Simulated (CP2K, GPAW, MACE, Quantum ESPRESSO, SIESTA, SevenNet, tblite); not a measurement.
## Running hcp Mg, size series (64 atoms) with CP2K

How near does CP2K come to plane waves for hcp Mg, size series (64 atoms)?

Calculated with CP2K 2026.2; the method is named at each step.

## 1. The starting structure

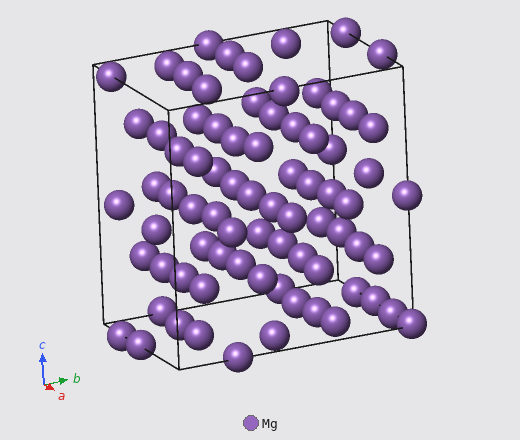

The cell as given, slightly off an axis (magnesium purple). Some periodic images of atoms are drawn too.

The cell holds 64 atoms: 64 Mg. Cell: a = 12.836 Å, b = 12.836 Å, c = 10.422 Å, α = 90.0°, β = 90.0°, γ = 120.0°. It derives from Mg (hcp), repeated 4×4×2. Hcp Mg (a = 3.209 Å, c = 5.211 Å), 4 x 4 x 2 conventional cells; every coordinate displaced by a Gaussian of 0.05 Å. Then every atom was moved at random, 0.03 Å r.m.s. a Cartesian component.

The yardstick, on the same geometry:

- method: Kohn-Sham DFT, PBE, SSSP efficiency 1.3.0 pseudopotentials, plane waves (Quantum ESPRESSO 7.5); sssp-pbe-1.3.0-efficiency, cutoffs 45/360 Ry, Γ point
- r.m.s. force component: 0.1781 eV/Å
- longest force: 0.7395 eV/Å
- pressure: -0.493 GPa
- time: 46 s on 4 MPI ranks of Arm Neoverse V2, shared host
- CPU time: 3 min

## 2. PBE, DZVP-UZH, 600/50 Ry, diagonalisation

Method: Kohn-Sham DFT, PBE, GTH-PBE pseudopotentials, Gaussian and plane waves, DZVP-MOLOPT (UZH set), diagonalisation.

Input file input.inp:

```
&GLOBAL
  PROJECT cell
  RUN_TYPE ENERGY_FORCE
  PRINT_LEVEL LOW
&END GLOBAL
&FORCE_EVAL
  METHOD QS
  STRESS_TENSOR ANALYTICAL
  &DFT
    BASIS_SET_FILE_NAME BASIS_MOLOPT_UZH
    POTENTIAL_FILE_NAME POTENTIAL_UZH
    &MGRID
      CUTOFF 600
      REL_CUTOFF 50
      NGRIDS 5
    &END MGRID
    &QS
      EPS_DEFAULT 1.0E-12
    &END QS
    &SCF
      SCF_GUESS ATOMIC
      EPS_SCF 5.0E-06
      MAX_SCF 200
      ADDED_MOS 48
      &DIAGONALIZATION
        ALGORITHM STANDARD
      &END DIAGONALIZATION
      &SMEAR ON
        METHOD FERMI_DIRAC
        ELECTRONIC_TEMPERATURE [K] 580
      &END SMEAR
      &MIXING
        METHOD BROYDEN_MIXING
        ALPHA 0.15
        NBROYDEN 12
      &END MIXING
      &PRINT
        &RESTART OFF
        &END RESTART
      &END PRINT
    &END SCF
    &XC
      &XC_FUNCTIONAL PBE
      &END XC_FUNCTIONAL
    &END XC
    &PRINT
      &MULLIKEN ON
      &END MULLIKEN
      &HIRSHFELD ON
        SHAPE_FUNCTION DENSITY
      &END HIRSHFELD
      &MO ON
        EIGENVALUES T
        OCCUPATION_NUMBERS T
        MO_INDEX_RANGE 309 332
        &EACH
          QS_SCF 0
        &END EACH
        ADD_LAST NUMERIC
      &END MO
    &END PRINT
  &END DFT
  &SUBSYS
    &CELL
      A 12.83600 0.00000 0.00000
      B -6.41800 11.11630 0.00000
      C 0.00000 0.00000 10.42200
    &END CELL
    &COORD
      Mg 6.36967 11.05727 0.07754
      Mg -0.05532 1.80240 2.58924
      Mg 6.43116 11.06661 5.24445
      Mg 0.07381 1.75304 7.92041
      Mg 11.16668 2.81220 0.05461
      Mg -1.61445 4.63917 2.53807
      Mg -1.57799 2.76451 5.08354
      Mg -1.55341 4.54746 7.66173
      Mg 9.64394 5.49368 10.32018
      Mg -3.30694 7.31230 2.59633
      Mg -3.19488 5.58861 5.22705
      Mg -3.18288 7.33931 7.89289
      Mg -4.71652 8.34134 0.09859
      Mg -4.81459 10.15441 2.62530
      Mg 7.97404 8.30332 5.31689
      Mg -4.74810 10.19154 7.81827
      Mg -3.24712 11.10274 10.39157
      Mg 3.12056 1.84531 2.56277
      Mg 3.31522 0.05725 5.25133
      Mg 3.18763 1.93857 7.87914
      Mg 1.55271 2.75051 10.38302
      Mg 1.63049 4.57247 2.65417
      Mg 1.54289 2.65969 5.19808
      Mg 1.57241 4.61771 7.73437
      Mg 0.02195 5.58705 10.35603
      Mg 0.00359 7.41413 2.65719
      Mg -0.04884 5.59161 5.14701
      Mg -0.01406 7.28129 7.83026
      Mg -1.65148 8.27542 10.39459
      Mg -1.57485 10.20343 2.68148
      Mg -1.56952 8.33578 5.15806
      Mg -1.56554 10.18487 7.76585
      Mg 0.06572 11.08273 0.09265
      Mg 6.42949 1.84808 2.64406
      Mg 0.03960 11.04015 5.22101
      Mg 6.41415 1.88043 7.71134
      Mg 4.78911 2.73639 0.02741
      Mg 4.74483 4.57102 2.71170
      Mg 4.76068 2.75251 5.08958
      Mg 4.77486 4.56680 7.67539
      Mg 3.21105 5.55415 10.36197
      Mg 3.17601 7.47905 2.54349
      Mg 3.19135 5.48289 5.20099
      Mg 3.14065 7.40757 7.79326
      Mg 1.61862 8.33500 0.07202
      Mg 1.55739 10.17564 2.55568
      Mg 1.67439 8.28153 5.19214
      Mg 1.73793 10.09771 7.86111
      Mg 3.18230 11.05071 0.02793
      Mg 9.52155 1.93324 2.64052
      Mg 9.69587 0.05036 5.17192
      Mg 9.63406 1.86754 7.76272
      Mg 8.07461 2.71149 10.37604
      Mg 8.02552 4.67340 2.60102
      Mg 8.12904 2.87001 5.27207
      Mg 8.07449 4.70397 7.91645
[... 4 atom lines left out ...]
      Mg 4.76305 8.31877 0.14226
      Mg 4.88147 10.16152 2.52275
      Mg 4.80368 8.38714 5.26384
      Mg 4.77499 10.19053 7.78430
    &END COORD
    &KIND Mg
      BASIS_SET DZVP-MOLOPT-PBE-GTH-q10
      POTENTIAL GTH-PBE-q10
    &END KIND
  &END SUBSYS
  &PRINT
    &FORCES ON
    &END FORCES
    &STRESS_TENSOR ON
    &END STRESS_TENSOR
  &END PRINT
&END FORCE_EVAL
```

Run with:

```
OMP_NUM_THREADS=1 mpirun -np 4 cp2k.psmp -i input.inp > output.txt
```

Numbers of over 12 decimals in the logs are rounded to 6 here.

The log of the run:

```text
CP2K| version string:                                       CP2K version 2026.2
 CP2K| Input file name                                                 input.inp
 GLOBAL| Basis set file name                                    BASIS_MOLOPT_UZH
 GLOBAL| Potential file name                                       POTENTIAL_UZH
 GLOBAL| Run type                                                   ENERGY_FORCE
 GLOBAL| Total number of message passing processes                             4
 GLOBAL| Number of threads for this process                                    1
 TOTAL NUMBERS AND MAXIMUM NUMBERS
  Total number of            - Atomic kinds:                                   1
                             - Atoms:                                         64
                             - Shell sets:                                    64
                             - Shells:                                       320
                             - Primitive Cartesian functions:                448
                             - Cartesian basis functions:                    576
                             - Spherical basis functions:                    576
  Maximum angular momentum of- Orbital basis functions:                        1
                             - Local part of the GTH pseudopotential:          2
                             - Non-local part of the GTH pseudopotential:      1
 SCF PARAMETERS         Density guess:                                    ATOMIC
                        max_scf:                                             200
                        eps_scf:                                        5.00E-06
                        added MOs                                        48    0
                        Mixing method:                            BROYDEN_MIXING
                                                charge density mixing in g-space
                        Smear method:                                FERMI_DIRAC
                        Electronic temperature [K]:                        580.0
                        Electronic temperature [a.u.]:                  1.84E-03
                        Accuracy threshold:                             1.00E-10
 Extrapolation method: initial_guess
 Number of electrons:                                                        640
 Number of occupied orbitals:                                                320
 Number of molecular orbitals:                                               368
 Number of orbital functions:                                                576
 Number of independent orbital functions:                                    576
 SCF WAVEFUNCTION OPTIMIZATION
  Step     Update method      Convergence         Total energy    Change
     1 NoMix/Diag. 0.15E+00    0.54727233     -4061.8246674896 -4.06E+03
     2 Broy./Diag. 0.15E+00    0.01013216     -4050.8285841940  1.10E+01
     3 Broy./Diag. 0.15E+00    0.04853156     -4053.7442979926 -2.92E+00
     4 Broy./Diag. 0.15E+00    0.01294821     -4052.7505293663  9.94E-01
[...]
13 Broy./Diag. 0.15E+00    0.00000608     -4052.7950271232  8.66E-05
    14 Broy./Diag. 0.15E+00    0.00000151     -4052.7950152274  1.19E-05
  *** SCF run converged in    14 steps ***
  Electronic density on regular grids:       -640.0000047956       -0.0000047956
  Core density on regular grids:              640.0000000000       -0.0000000000
  Total charge density on r-space grids:       -0.0000047957
  Total charge density g-space grids:          -0.0000047957
  Overlap energy of the core charge distribution:               0.000000
  Self energy of the core charge distribution:              -9369.643302
  Core Hamiltonian energy:                                   2767.618434
  Hartree energy:                                            3100.177116
  Exchange-correlation energy:                               -550.931209
  Electronic entropic energy:                                  -0.016054
  Fermi energy:                                                 0.177082
  Total energy:                                             -4052.795015
  Total energy (extrapolated to T->0):                      -4052.786988
 MO| EIGENVALUES AND OCCUPATION NUMBERS
 MO|
 MO|  Index      Eigenvalue [a.u.]        Eigenvalue [eV]             Occupation
 MO|    309               0.142412               3.875233               2.000000
 MO|    310               0.162912               4.433072               1.999108
 MO|    311               0.164267               4.469937               1.998136
[...]
MO|    331               0.230360               6.268419               0.000000
 MO|    332               0.232298               6.321163               0.000000
 MO| Sum:                                                             640.000000
 MO| E(Fermi):            0.177082 a.u.          4.818659 eV
 !-----------------------------------------------------------------------------!
                     Mulliken Population Analysis
 #  Atom  Element  Kind  Atomic population                           Net charge
       1     Mg       1          9.998065                              0.001935
       2     Mg       1         10.003367                             -0.003367
       3     Mg       1         10.009551                             -0.009551
[...]
63     Mg       1         10.002577                             -0.002577
      64     Mg       1         10.002380                             -0.002380
 # Total charge                            640.000000                  0.000000
 !-----------------------------------------------------------------------------!
 !-----------------------------------------------------------------------------!
                           Hirshfeld Charges
  #Atom  Element  Kind  Ref Charge     Population                    Net charge
      1       Mg     1      10.000          9.999                         0.001
      2       Mg     1      10.000         10.001                        -0.001
      3       Mg     1      10.000         10.003                        -0.003
[...]
63       Mg     1      10.000         10.003                        -0.003
     64       Mg     1      10.000         10.003                        -0.003
  Total Charge                                                           -0.000
 !-----------------------------------------------------------------------------!
 ENERGY| Total FORCE_EVAL ( QS ) energy [hartree]          -4052.795027
 FORCES| Atomic forces [hartree/bohr]
 FORCES|   Atom     x               y               z               |f|
 FORCES|      1 -2.19248453E-03  1.28915327E-02 -2.80809218E-02   3.09763906E-02
 FORCES|      2 -1.12859237E-03  4.86238349E-03  2.15951045E-02   2.21644994E-02
 FORCES|      3 -3.05984070E-03  2.62805993E-03 -2.97675043E-02   3.00395346E-02
[...]
FORCES|     63 -1.16912768E-02  1.12723354E-03  5.91257022E-03   1.31497185E-02
 FORCES|     64  1.13387625E-02 -4.20052961E-04  3.52202257E-02   3.70028144E-02
 FORCES| Sum    -7.63157140E-03  3.72908642E-02  2.31922819E-01
 FORCES| Total atomic force                                       2.35025623E-01
 STRESS| Analytical stress tensor [bar]
 STRESS|                        x                   y                   z
 STRESS|      x        1.42067659649E+04  -4.88319911995E+03   4.50098541192E+02
 STRESS|      y       -4.88319911995E+03   8.30929170632E+03  -5.77978628122E+02
 STRESS|      z        4.50098541192E+02  -5.77978628122E+02   1.45285540138E+04
 STRESS| 1/3 Trace                                             1.23482038950E+04
```

Hardware: 4 MPI ranks of Arm Neoverse V2, shared host.

Banners, paths, timers and routine set-up lines are dropped from the logs unmarked, and long logs keep their key lines alone; longer cuts are marked.

Compared with the plane-wave run:

| Quantity | Value |
| --- | --- |
| r.m.s. force component | 0.9869 eV/Å |
| r.m.s. difference of force components | 978.7 meV/Å |
| longest difference of force vectors | 3906 meV/Å |
| force difference over r.m.s. force | 549.6 % |
| slope of forces against the reference's | 0.7552 |
| correlation of force components | 0.1366 |
| pressure | 1.235 GPa |
| pressure difference | 1.728 GPa |

This is a coarse setting, run to see what it loses.

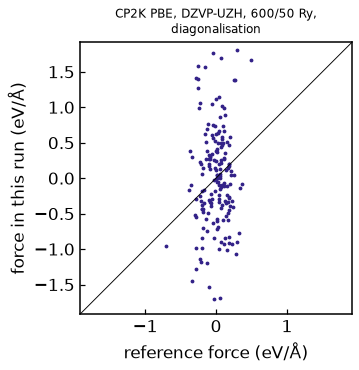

Force components against those of the reference; the line marks equality. Points beyond the frame are left out.

The surroundings of Mg49, which bears the longest force, nearest first, numbered as they follow in the input and with coordinates relative to it.

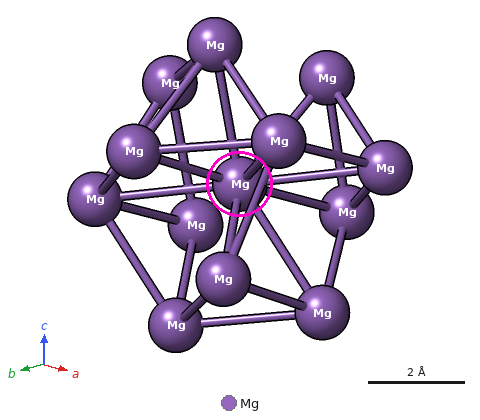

The atoms of the table, within 3.3 Å (arrows a, b, c point along x, y, z); some may hide others; the central atom is ringed.

| atom | x | y | z | distance (Å) | Hirshfeld charge (e) | Fx | Fy | Fz (eV/Å) |
| --- | --- | --- | --- | --- | --- | --- | --- | --- |
| Mg49 | 0.00 | 0.00 | 0.00 | 0.00 | 0.00 | 0.99 | -0.45 | -3.90 |
| Mg48 | -1.44 | -0.95 | -2.59 | 3.11 | 0.00 | -0.09 | 0.17 | 1.76 |
| Mg33 | -3.12 | 0.03 | 0.06 | 3.12 | 0.00 | -1.18 | 0.01 | -2.17 |
| Mg46 | -1.62 | -0.88 | 2.53 | 3.13 | 0.00 | -0.10 | 0.46 | -0.91 |
| Mg45 | -1.56 | -2.72 | 0.04 | 3.13 | 0.00 | -0.47 | -0.31 | -0.98 |
| Mg62 | 1.70 | -0.89 | 2.49 | 3.15 | 0.00 | -0.33 | 0.44 | 1.66 |
| Mg61 | 1.58 | -2.73 | 0.11 | 3.16 | 0.00 | -0.27 | 0.20 | -0.95 |
| Mg53 | -1.53 | 2.78 | -0.07 | 3.17 | -0.01 | -0.43 | -0.05 | -1.70 |
| Mg1 | 3.19 | 0.01 | 0.05 | 3.19 | 0.00 | -0.11 | 0.66 | -1.44 |
| Mg64 | 1.59 | -0.86 | -2.67 | 3.22 | 0.00 | 0.58 | -0.02 | 1.81 |
| Mg5 | 1.57 | 2.88 | 0.03 | 3.28 | 0.00 | 0.51 | -0.71 | 0.20 |
| Mg50 | -0.08 | 2.00 | 2.61 | 3.29 | 0.00 | -0.91 | 0.23 | 0.70 |
| Mg52 | 0.03 | 1.93 | -2.69 | 3.31 | 0.00 | 1.02 | 0.12 | -1.02 |

Forces lie 550 % from the reference's.

The forces add up to 12 eV/Å instead of zero, usually a sign of too coarse a grid.

## 3. Outcome

```
force difference from the reference : CP2K PBE, DZVP-UZH, 600/50 Ry, diagonalisation (coarse), 550 %
```

What this shows: Runs with settings chosen to be coarse differ by 550 % (CP2K PBE, DZVP-UZH, 600/50 Ry, diagonalisation), their programs' other errors included. In pressure, CP2K PBE, DZVP-UZH, 600/50 Ry, diagonalisation misses by +1.7 GPa, at the same functional. The potentials hold different valence shells: 128 electrons in the reference, 640 in CP2K with DZVP-UZH; this bears on differences. The reference's pressure holds the uncorrected Pulay stress of its 45 Ry basis, so small pressure differences, and their order, may be the reference's own error. The electronic-structure runs sample only Γ, in a cell whose shortest periodic width is 10 Å, which is coarse for a cell with partly filled levels.

[Also dropped from logs without a mark: logging warnings of Python, and SIESTA's first energy breakdown and zero terms.]

[Logs are printed without paths, hosts, clocks, repeated set-up lines and the standing remarks that a program may print on its own settings, such as how far it seeks lower states.]

[Hosts, paths, dates, database ids (printed as entryN), source tags and the programs' standing remarks are cut or masked in the printed files.]
